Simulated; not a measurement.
# Counting the atoms in a cell of HgO

HgO, orthorhombic, space group Cmme (No. 67), with a = 6.116 Å, b = 12.419 Å and c = 3.213 Å. This is the relaxed structure, by PBEsol.

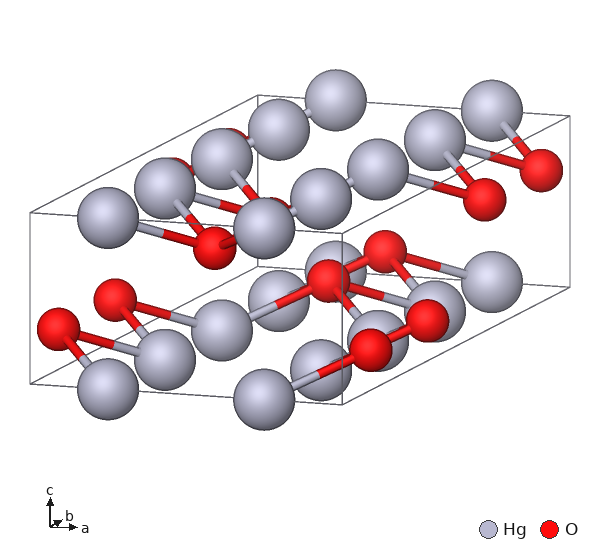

An atom on a face belongs half to this cell, one on an edge a quarter and one at a corner an eighth, since the neighbouring cells share it. That gives:

| element | place | drawn | share of each | atoms |
| --- | --- | --- | --- | --- |
| Hg | on an edge | 8 | 1/4 | 2 |
| Hg | on a face | 12 | 1/2 | 6 |
| O | on a face | 8 | 1/2 | 4 |
| O | inside | 4 | 1 | 4 |

So the cell holds 8 Hg and 8 O, which is eight formula units of HgO.

Its volume is 244.06 Å³ and the atoms in it weigh 1732.73 u, so the density is 1732.73 × 1.6605 / 244.06 = 11.79 g/cm³.

This arrangement was built for the calculation; it isn't taken from a measured crystal.

The run (cell relaxation, PBEsol, HgO, 8 atoms, k-mesh 8×8×12, cutoff 420 eV) took 52 s on 4 threads of Arm Neoverse V1, shared host.
